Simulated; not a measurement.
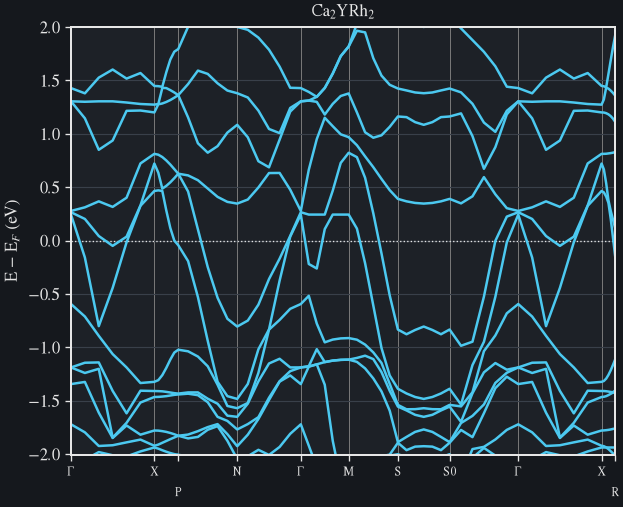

Band structure. Energies are counted from the Fermi level. The path runs straight from each named point to the next. The path has few k points, so lines between them are rough.

Question: Which Bravais lattice do the labels of the path belong to?

Answer: A body-centred tetragonal lattice: the path Γ–X–P–N–Γ–M–S–S0–Γ–X–R runs through the special points of its Brillouin zone.

The material is Ca₂YRh₂, space group I4/mmm, 5 atoms in the cell, a structure borrowed from another compound; a = 4.38 Å, b = 4.38 Å, c = 6.21 Å, α = 69.37°, β = 69.37°, γ = 90.00°.

Computed with an electronic-structure code: DFT with PBEsol, PAW plane waves, no spin polarisation, 6×6×6 k mesh, 420 eV cutoff, Methfessel-Paxton smearing of 0.035 eV.

Question: Metal, semiconductor or insulator?

Answer: A metal: bands cross the Fermi level along this path.

Question: Which levels at Γ lie nearest to the Fermi level?

Answer: At Γ the nearest levels lie 0.59 eV below and 0.24 eV above the Fermi level.

The structure was built from a prototype or by substitution, so it need not be a known phase. The atoms aren't at rest in this cell (largest force 0.8 eV/Å), so the relaxed material can differ. The cell is at 6 GPa in this functional.

Cost: the run behind this (5 atoms in its input) needed 32 s of wall time on one thread (processor not recorded). The program was a development build.
